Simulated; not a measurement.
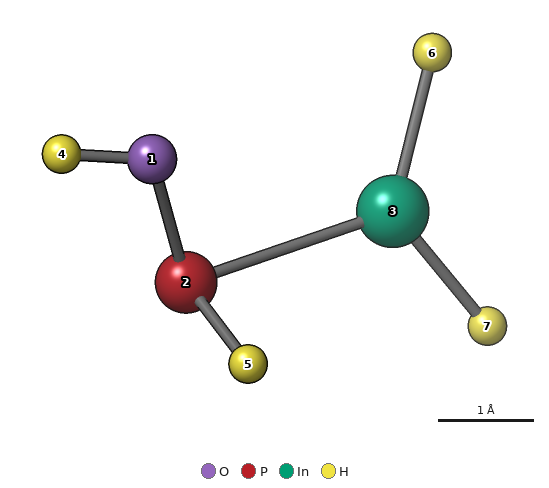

**Figure 1.** The starting structure (ball-and-stick view, seen at a tilt; atoms are numbered from 1 in the order of the input). Sticks mark near contacts.

# Run report: InPH$_{4}$O (charge +1), geometry relaxation

- system: InPH$_{4}$O, charge +1, multiplicity 2
- method: PBE0/def2-SVP, UKS, core potentials def2-SVP

The geometry comes from this level: PBE0-D4/def2-TZVP. Figures and captions count atoms from 1; the log counts them from 0 in places.

**What the program printed**
```
The last accepted step is kept in runs//last_step.txt (removed where the run ends without a failure and the disk answers)
Functional definition: PBE0
  name "PBE0"
  parameter a = 0.25
  parameter kappa = 0.804
  parameter beta = 0.06672455060314922
  exchange = (1 - a)*pbe_x(kappa = kappa, mu = beta*pi^2/3) + a*exact_x
  correlation = pbe_c(beta = beta)
896 factors; integrals over basis functions are off by at most 3.4e-4 eV
mean field evaluation 1: about -16544.9512 eV, gradient 5.2e1 eV
mean field evaluation 2: about -16428.5471 eV, gradient 1.3e2 eV
mean field evaluation 4: about -16554.8817 eV, gradient 6.9e0 eV
mean field evaluation 8: about -16555.2489 eV, gradient 2.4e-1 eV
mean field evaluation 16: about -16555.2512 eV, gradient 9.9e-4 eV
mean field -16555.25120260 eV, -608.3942601434 hartree, gradient 4.6e-5 eV, S^2 0.755832; 0 other end points of the search recorded, 0 dependent functions left out
the calculation of the forces begins
reference -16555.25123666 eV, -608.3942613949 hartree; 24, 23 occupied and 54, 55 virtual orbitals, 896 factors
relax step   1: F+E_penalty+E_count = -16555.25120260 eV  Δ(F+E_penalty+E_count) = +0.000e0 eV  max|allowed force component| = 2.022e0 eV/Å  Δτ_max = 0.0000 Å  (33 SCF iters, accepted)
these checks for a lower state are left out or cut short: starts, cluster_reference, orbital_swaps, neighbouring_geometries, increment
896 factors; integrals over basis functions are off by at most 3.2e-4 eV
mean field -16555.72015590 eV, -608.4114938590 hartree, gradient 1.3e-5 eV, S^2 0.755021; 0 other end points of the search recorded, 0 dependent functions left out
the calculation of the forces begins
reference -16555.72019012 eV, -608.4114951169 hartree; 24, 23 occupied and 54, 55 virtual orbitals, 896 factors
relax step   2: F+E_penalty+E_count = -16555.72015590 eV  Δ(F+E_penalty+E_count) = -4.690e-1 eV  max|allowed force component| = 1.121e0 eV/Å  Δτ_max = 0.1947 Å  (32 SCF iters, accepted)
these checks for a lower state are left out or cut short: starts, cluster_reference, orbital_swaps, neighbouring_geometries, increment
896 factors; integrals over basis functions are off by at most 3.4e-4 eV
mean field evaluation 32: about -16555.9225 eV, gradient 8.5e-3 eV
mean field -16555.92058981 eV, -608.4188596695 hartree, gradient 3.3e-5 eV, S^2 0.754756; 0 other end points of the search recorded, 0 dependent functions left out
the calculation of the forces begins
reference -16555.92062379 eV, -608.4188609182 hartree; 24, 23 occupied and 54, 55 virtual orbitals, 896 factors
relax step   3: F+E_penalty+E_count = -16555.92058981 eV  Δ(F+E_penalty+E_count) = -2.004e-1 eV  max|allowed force component| = 1.369e0 eV/Å  Δτ_max = 0.1909 Å  (31 SCF iters, accepted)
these checks for a lower state are left out or cut short: starts, cluster_reference, orbital_swaps, neighbouring_geometries, increment
896 factors; integrals over basis functions are off by at most 3.1e-4 eV
mean field -16556.01243500 eV, -608.4222349179 hartree, gradient 7.6e-5 eV, S^2 0.754869; 0 other end points of the search recorded, 0 dependent functions left out
the calculation of the forces begins
reference -16556.01246932 eV, -608.4222361791 hartree; 24, 23 occupied and 54, 55 virtual orbitals, 896 factors
relax step   4: F+E_penalty+E_count = -16556.01243500 eV  Δ(F+E_penalty+E_count) = -9.185e-2 eV  max|allowed force component| = 7.431e-1 eV/Å  Δτ_max = 0.1999 Å  (29 SCF iters, accepted)
these checks for a lower state are left out or cut short: starts, cluster_reference, orbital_swaps, neighbouring_geometries, increment
896 factors; integrals over basis functions are off by at most 3.2e-4 eV
mean field -16556.06483599 eV, -608.4241606189 hartree, gradient 3.6e-5 eV, S^2 0.754733; 0 other end points of the search recorded, 0 dependent functions left out
the calculation of the forces begins
reference -16556.06487010 eV, -608.4241618725 hartree; 24, 23 occupied and 54, 55 virtual orbitals, 896 factors
relax step   5: F+E_penalty+E_count = -16556.06483599 eV  Δ(F+E_penalty+E_count) = -5.240e-2 eV  max|allowed force component| = 6.991e-1 eV/Å  Δτ_max = 0.1999 Å  (31 SCF iters, accepted)
these checks for a lower state are left out or cut short: starts, cluster_reference, orbital_swaps, neighbouring_geometries, increment
896 factors; integrals over basis functions are off by at most 6.0e-4 eV
mean field -16556.02787039 eV, -608.4228021582 hartree, gradient 3.0e-5 eV, S^2 0.754506; 0 other end points of the search recorded, 0 dependent functions left out
the calculation of the forces begins
reference -16556.02790431 eV, -608.4228034048 hartree; 24, 23 occupied and 54, 55 virtual orbitals, 896 factors
relax step   6: F+E_penalty+E_count = -16556.02787039 eV  Δ(F+E_penalty+E_count) = +3.697e-2 eV  max|allowed force component| = 2.865e0 eV/Å  Δτ_max = 0.1980 Å  (31 SCF iters, rejected (line search))
these checks for a lower state are left out or cut short: starts, cluster_reference, orbital_swaps, neighbouring_geometries, increment
896 factors; integrals over basis functions are off by at most 3.9e-4 eV
mean field -16556.14110235 eV, -608.4269633560 hartree, gradient 8.7e-6 eV, S^2 0.754578; 0 other end points of the search recorded, 0 dependent functions left out
the calculation of the forces begins
reference -16556.14113637 eV, -608.4269646060 hartree; 24, 23 occupied and 54, 55 virtual orbitals, 896 factors
relax step   7: F+E_penalty+E_count = -16556.14110235 eV  Δ(F+E_penalty+E_count) = -7.627e-2 eV  max|allowed force component| = 3.423e-1 eV/Å  Δτ_max = 0.0990 Å  (30 SCF iters, accepted)
these checks for a lower state are left out or cut short: starts, cluster_reference, orbital_swaps, neighbouring_geometries, increment
896 factors; integrals over basis functions are off by at most 5.1e-4 eV
mean field evaluation 64: about -16556.1592 eV, gradient 7.5e-4 eV
mean field -16556.15918341 eV, -608.4276278225 hartree, gradient 2.5e-5 eV, S^2 0.754461; 0 other end points of the search recorded, 0 dependent functions left out
the calculation of the forces begins
reference -16556.15921733 eV, -608.4276290692 hartree; 24, 23 occupied and 54, 55 virtual orbitals, 896 factors
relax step   8: F+E_penalty+E_count = -16556.15918341 eV  Δ(F+E_penalty+E_count) = -1.808e-2 eV  max|allowed force component| = 1.061e-1 eV/Å  Δτ_max = 0.1000 Å  (29 SCF iters, accepted)
these checks for a lower state are left out or cut short: starts, cluster_reference, orbital_swaps, neighbouring_geometries, increment
896 factors; integrals over basis functions are off by at most 5.1e-4 eV
mean field -16556.16202210 eV, -608.4277321426 hartree, gradient 8.6e-5 eV, S^2 0.754481; 0 other end points of the search recorded, 0 dependent functions left out
the calculation of the forces begins
reference -16556.16205607 eV, -608.4277333908 hartree; 24, 23 occupied and 54, 55 virtual orbitals, 896 factors
relax step   9: F+E_penalty+E_count = -16556.16202210 eV  Δ(F+E_penalty+E_count) = -2.839e-3 eV  max|allowed force component| = 3.956e-2 eV/Å  Δτ_max = 0.0909 Å  (26 SCF iters, accepted)
these checks for a lower state are left out or cut short: starts, cluster_reference, orbital_swaps, neighbouring_geometries, increment
896 factors; integrals over basis functions are off by at most 5.2e-4 eV
mean field -16556.16231434 eV, -608.4277428820 hartree, gradient 2.7e-5 eV, S^2 0.754472; 0 other end points of the search recorded, 0 dependent functions left out
the calculation of the forces begins
reference -16556.16234834 eV, -608.4277441316 hartree; 24, 23 occupied and 54, 55 virtual orbitals, 896 factors
relax step  10: F+E_penalty+E_count = -16556.16231434 eV  Δ(F+E_penalty+E_count) = -2.922e-4 eV  max|allowed force component| = 4.560e-2 eV/Å  Δτ_max = 0.0251 Å  (27 SCF iters, accepted)
these checks for a lower state are left out or cut short: starts, cluster_reference, orbital_swaps, neighbouring_geometries, increment
896 factors; integrals over basis functions are off by at most 5.2e-4 eV
mean field -16556.16250728 eV, -608.4277499726 hartree, gradient 2.5e-5 eV, S^2 0.754473; 0 other end points of the search recorded, 0 dependent functions left out
the calculation of the forces begins
reference -16556.16254128 eV, -608.4277512222 hartree; 24, 23 occupied and 54, 55 virtual orbitals, 896 factors
relax step  11: F+E_penalty+E_count = -16556.16250728 eV  Δ(F+E_penalty+E_count) = -1.929e-4 eV  max|allowed force component| = 7.231e-3 eV/Å  Δτ_max = 0.0151 Å  (26 SCF iters, accepted)
896 factors; integrals over basis functions are off by at most 5.2e-4 eV
mean field evaluation 96: about -16556.1625 eV, gradient 3.3e-3 eV
```

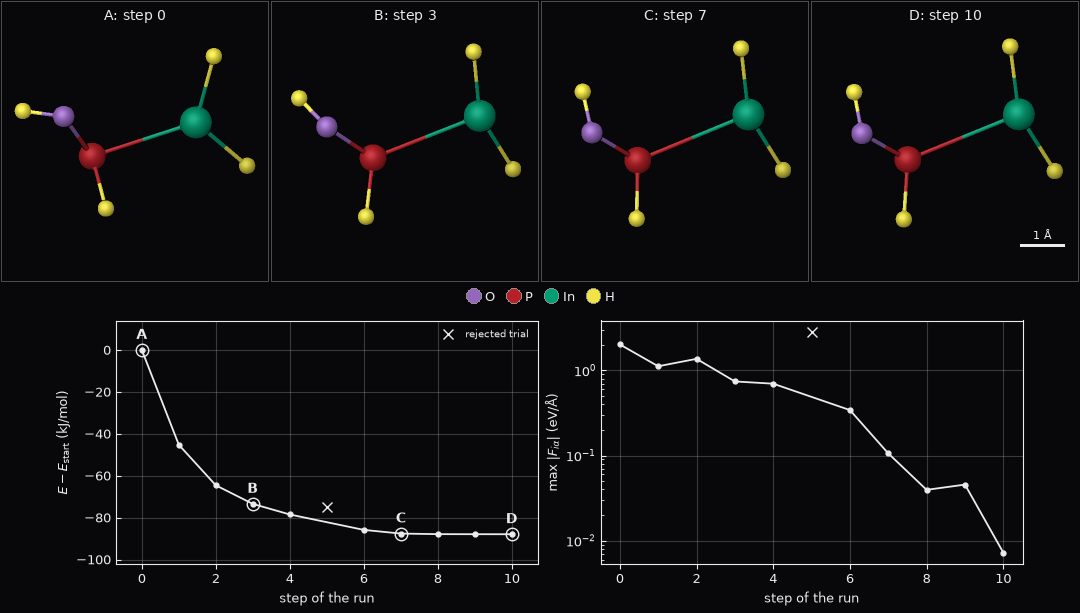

**Figure 2.** Frames of the relaxation (ball-and-stick view, seen at a tilt) above the curves, on which the letters mark them (the first geometry is step 0 here and step 1 in the log).

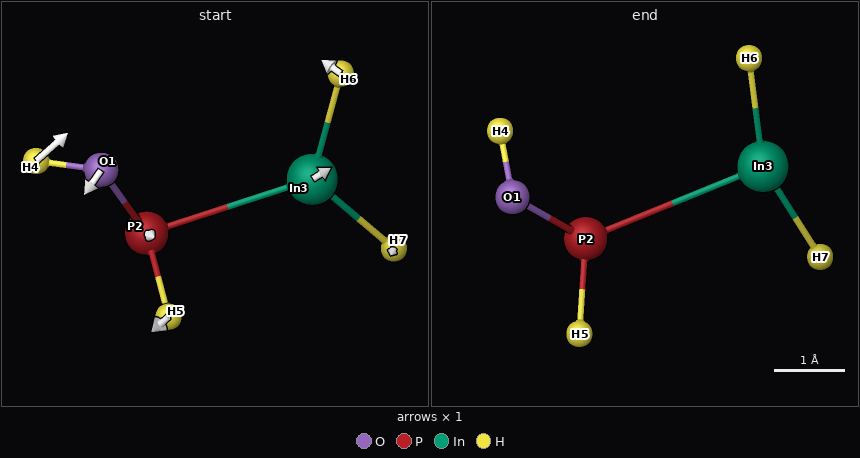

**Figure 3.** Before (left) and after (right) the relaxation, at one scale (ball-and-stick view, seen at a tilt). The white arrows give the displacements, at true length. After 10 geometry steps the energy has fallen by 87.9 kJ/mol. Largest force component: 2 eV/Å at the start, 0.0072 eV/Å at the end. The line search rejected the trial step at point 5 (counted from 0) and went back. The largest move after the best rigid fit is that of H4, 0.66 Å. Largest moves by element: H 0.66 Å, O 0.48 Å, In 0.35 Å, P 0.21 Å. Among the contacts that change: P2–In3 2.503 → 2.753 Å, O1–P2 1.670 → 1.614 Å, In3–H7 1.728 → 1.688 Å, In3–H6 1.723 → 1.688 Å. Among the angles that change: H6–In3–H7 122.0° → 156.8°, In3–P2–H5 92.3° → 115.7°, O1–P2–In3 100.9° → 119.5°. (Atoms are counted from 1 in the order of the input.)

```
mean field -16556.16250728 eV, -608.4277499726 hartree, gradient 2.5e-5 eV, S^2 0.754473; 1 other end points of the search recorded, 0 dependent functions left out
the calculation of the forces begins
reference -16556.16254128 eV, -608.4277512222 hartree; 24, 23 occupied and 54, 55 virtual orbitals, 896 factors
Total energy: -16556.16254128 eV, -608.4277512222 hartree
Atom 0 at    -2.031917    -0.233315    -0.136518 Å, force     0.002063     0.002038    -0.000263 eV/Å
Atom 1 at    -0.564701    -0.505175    -0.752616 Å, force    -0.003724    -0.007231    -0.001737 eV/Å
Atom 2 at     1.647861     0.562215     0.489918 Å, force     0.003436     0.003853     0.001161 eV/Å
Atom 3 at    -2.287505     0.698452    -0.044814 Å, force     0.000586     0.001493     0.001406 eV/Å
Atom 4 at    -0.619189    -1.923455    -0.801054 Å, force     0.000067    -0.000164    -0.001736 eV/Å
Atom 5 at     1.011264     1.892802     1.310955 Å, force    -0.000233    -0.000677     0.000353 eV/Å
Atom 6 at     2.844088    -0.491525    -0.065872 Å, force    -0.002195     0.000688     0.000816 eV/Å
Dipole moment:    -0.187617     0.074184    -0.125181 e Å
```

**Trajectory as extended XYZ (Å, eV, eV/Å), 11 frames, from step=1 to step=11**
```
7
Properties=species:S:1:pos:R:3:forces:R:3 step=1 energy=-16555.25120
O    -1.8445    0.1469    0.0792    1.3967  -0.7461  -1.2961
P    -0.6228   -0.3700   -0.9355   -1.4157   0.0219   1.1205
In    1.3969    0.3659    0.3459    2.0224   1.0262   0.7611
H    -2.6343    0.3118   -0.4419   -0.8640   0.3938   0.0617
H    -0.4837   -1.7221   -0.4922   -0.1981  -0.2463  -0.2647
H     1.2782    1.6232    1.5180   -0.5535  -0.1291  -0.1185
H     2.9101   -0.3557   -0.0735   -0.3878  -0.3205  -0.2639
7
Properties=species:S:1:pos:R:3:forces:R:3 step=2 energy=-16555.72016
O    -1.8728    0.1130    0.0690    0.7388  -0.4449  -1.1205
P    -0.6130   -0.3814   -0.8791   -0.6991   0.0593   1.0305
In    1.5593    0.4673    0.3813    0.8122   0.3897   0.3673
H    -2.6555    0.3425   -0.4581   -0.2294   0.2077   0.2603
H    -0.5261   -1.7673   -0.5233   -0.1346  -0.0649  -0.2118
H     1.1945    1.6535    1.5436   -0.3062  -0.0007  -0.1114
H     2.9134   -0.4276   -0.1336   -0.1818  -0.1462  -0.2143
7
Properties=species:S:1:pos:R:3:forces:R:3 step=3 energy=-16555.92059
O    -1.9034    0.0195    0.0676   -0.7799   0.4503  -1.3695
P    -0.5686   -0.4246   -0.7578   -0.2984  -0.3291   0.4630
In    1.7098    0.5503    0.4643    0.1036  -0.0137   0.1070
H    -2.6069    0.4771   -0.4863    1.0532  -0.5407   1.0204
H    -0.5854   -1.8633   -0.5835   -0.0035   0.3669  -0.0830
H     1.0657    1.7105    1.5452    0.1290  -0.1650  -0.2441
H     2.8887   -0.4696   -0.2494   -0.2040   0.2313   0.1062
7
Properties=species:S:1:pos:R:3:forces:R:3 step=4 energy=-16556.01244
O    -1.9599   -0.0872   -0.0411    0.3205  -0.7430   0.2650
P    -0.5063   -0.4842   -0.6038   -0.7060  -0.2228  -0.3098
In    1.6848    0.5296    0.4726    0.2869   0.1784   0.2118
H    -2.4931    0.6191   -0.4038   -0.1357   0.7001  -0.2317
H    -0.6524   -1.9010   -0.6451    0.1574   0.0261   0.0425
H     1.0342    1.7163    1.4724    0.0243   0.0974   0.0456
H     2.8925   -0.3926   -0.2511    0.0526  -0.0361  -0.0232
7
Properties=species:S:1:pos:R:3:forces:R:3 step=5 energy=-16556.06484
O    -1.9293   -0.1545   -0.0235   -0.6991   0.4822  -0.4124
P    -0.5464   -0.5666   -0.7400    0.0877   0.2529  -0.0124
In    1.6141    0.5705    0.5254    0.1404  -0.0312  -0.1532
H    -2.3317    0.6979   -0.3160    0.4020  -0.5958   0.3898
H    -0.6444   -1.9846   -0.7028    0.0270  -0.0318   0.1363
H     1.0816    1.8397    1.4865   -0.1406   0.0283   0.0436
H     2.7560   -0.4024   -0.2296    0.1827  -0.1045   0.0083
7
Properties=species:S:1:pos:R:3:forces:R:3 step=6 energy=-16556.02787 accepted=F
O    -2.0548   -0.2439   -0.1478   -0.3722   2.8653  -0.4124
P    -0.5507   -0.5580   -0.6757   -0.3041  -0.0457   0.0289
In    1.6554    0.5735    0.5135   -0.0199   0.0186  -0.0033
H    -2.2950    0.7690   -0.2313    0.5622  -2.8087   0.3457
H    -0.6329   -1.9776   -0.6943    0.0777   0.0314   0.0456
H     1.0674    1.8395    1.4579   -0.0378   0.0017   0.0004
H     2.8104   -0.4026   -0.2222    0.0941  -0.0626  -0.0050
7
Properties=species:S:1:pos:R:3:forces:R:3 step=7 energy=-16556.14110
O    -1.9876   -0.1841   -0.0823   -0.2581   0.2621  -0.1869
P    -0.5571   -0.5345   -0.7427   -0.0103   0.0822  -0.0165
In    1.6353    0.5592    0.4895    0.0755  -0.0110  -0.0238
H    -2.3106    0.7288   -0.2244    0.1863  -0.3423   0.1550
H    -0.6160   -1.9537   -0.6813   -0.0142   0.0060   0.0620
H     1.0128    1.8092    1.4334   -0.0325   0.0186  -0.0014
H     2.8230   -0.4250   -0.1922    0.0534  -0.0156   0.0116
7
Properties=species:S:1:pos:R:3:forces:R:3 step=8 energy=-16556.15918
O    -2.0267   -0.2076   -0.1546   -0.0540   0.1061   0.0213
P    -0.5632   -0.5188   -0.7596    0.0055  -0.0433   0.0178
In    1.6435    0.5574    0.4812    0.0149   0.0033   0.0092
H    -2.2851    0.7297   -0.1277    0.0283  -0.0994  -0.0100
H    -0.6089   -1.9375   -0.6779   -0.0077   0.0162  -0.0367
H     0.9965    1.8195    1.3953   -0.0001   0.0188  -0.0043
H     2.8439   -0.4427   -0.1568    0.0130  -0.0017   0.0027
7
Properties=species:S:1:pos:R:3:forces:R:3 step=9 energy=-16556.16202
O    -2.0301   -0.2260   -0.1328    0.0212  -0.0129  -0.0206
P    -0.5652   -0.5048   -0.7529   -0.0160  -0.0396   0.0017
In    1.6489    0.5604    0.4872    0.0003   0.0080   0.0075
H    -2.2929    0.7064   -0.0757   -0.0031   0.0107   0.0138
H    -0.6112   -1.9256   -0.7680   -0.0104   0.0266  -0.0027
H     1.0062    1.8713    1.3343    0.0066   0.0045  -0.0012
H     2.8442   -0.4816   -0.0920    0.0015   0.0026   0.0015
7
Properties=species:S:1:pos:R:3:forces:R:3 step=10 energy=-16556.16231
O    -2.0289   -0.2295   -0.1417   -0.0456  -0.0053   0.0165
P    -0.5624   -0.5126   -0.7513    0.0229   0.0434  -0.0049
In    1.6466    0.5653    0.4903    0.0008  -0.0072   0.0003
H    -2.2847    0.7026   -0.0537    0.0154  -0.0028  -0.0064
H    -0.6227   -1.9298   -0.7899    0.0017  -0.0262  -0.0004
H     1.0127    1.8889    1.3249   -0.0027  -0.0035  -0.0071
H     2.8393   -0.4849   -0.0786    0.0075   0.0015   0.0020
7
Properties=species:S:1:pos:R:3:forces:R:3 step=11 energy=-16556.16251
O    -2.0319   -0.2333   -0.1365    0.0021   0.0020  -0.0003
P    -0.5647   -0.5052   -0.7526   -0.0037  -0.0072  -0.0017
In    1.6479    0.5622    0.4899    0.0034   0.0039   0.0012
H    -2.2875    0.6985   -0.0448    0.0006   0.0015   0.0014
H    -0.6192   -1.9235   -0.8011    0.0001  -0.0002  -0.0017
H     1.0113    1.8928    1.3110   -0.0002  -0.0007   0.0004
H     2.8441   -0.4915   -0.0659   -0.0022   0.0007   0.0008
```

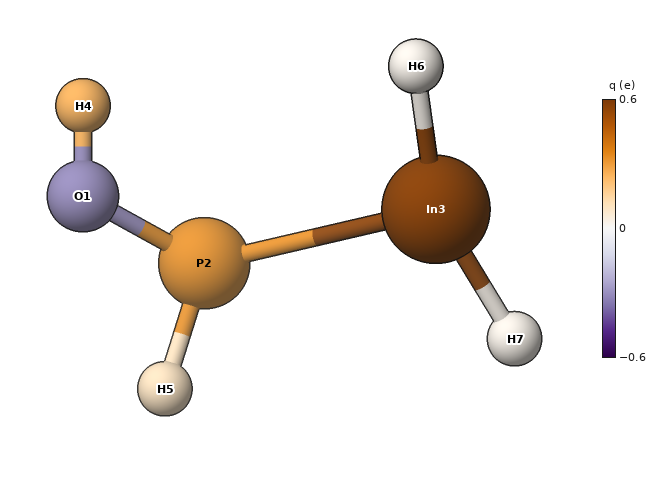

**Figure 4.** Mulliken charges, as the colour of each atom (ball-and-stick view, seen at a tilt; atoms are numbered from 1 in the order of the input). By element: O −0.31, P +0.33, In +0.57 and H +0.02 to +0.25 e.

This output came from the following input.

**The input**
```yaml
basis:
  gaussian:
    orbitals: def2-SVP
crystal:
  periodic: [false, false, false]
  atoms:
    - {symbol: O, position_ang: [-1.844500, 0.146900, 0.079200]}
    - {symbol: P, position_ang: [-0.622800, -0.370000, -0.935500]}
    - {symbol: In, position_ang: [1.396900, 0.365900, 0.345900]}
    - {symbol: H, position_ang: [-2.634300, 0.311800, -0.441900]}
    - {symbol: H, position_ang: [-0.483700, -1.722100, -0.492200]}
    - {symbol: H, position_ang: [1.278200, 1.623200, 1.518000]}
    - {symbol: H, position_ang: [2.910100, -0.355700, -0.073500]}
hamiltonian:
  xc: {name: PBE0}
relax: {}
total_charge: 1
magnetization:
  spin_polarized: true
  initial_magnetization: 1
```

Run as:
```bash
dft run molecule.yaml --threads 1 --pin off --max-ram 3480MiB --events-out events.jsonl --progress --plain --runs-dir runs
```

**Summary**

```json
{"quantity": "outcome", "value": "converged"}
{"quantity": "total energy", "value": "−608.427751 hartree"}
{"quantity": "basis functions", "value": "78"}
{"quantity": "largest force", "value": "0.008 eV/Å"}
{"quantity": "⟨S²⟩", "value": "0.754"}
{"quantity": "SCF solution under orbital rotations", "value": "stable"}
{"quantity": "hardware", "value": "1 thread of Arm Neoverse V1, 24 GiB of memory available, shared host"}
{"quantity": "wall time", "value": "58 s"}
{"quantity": "peak memory", "value": "0.22 GiB"}
```
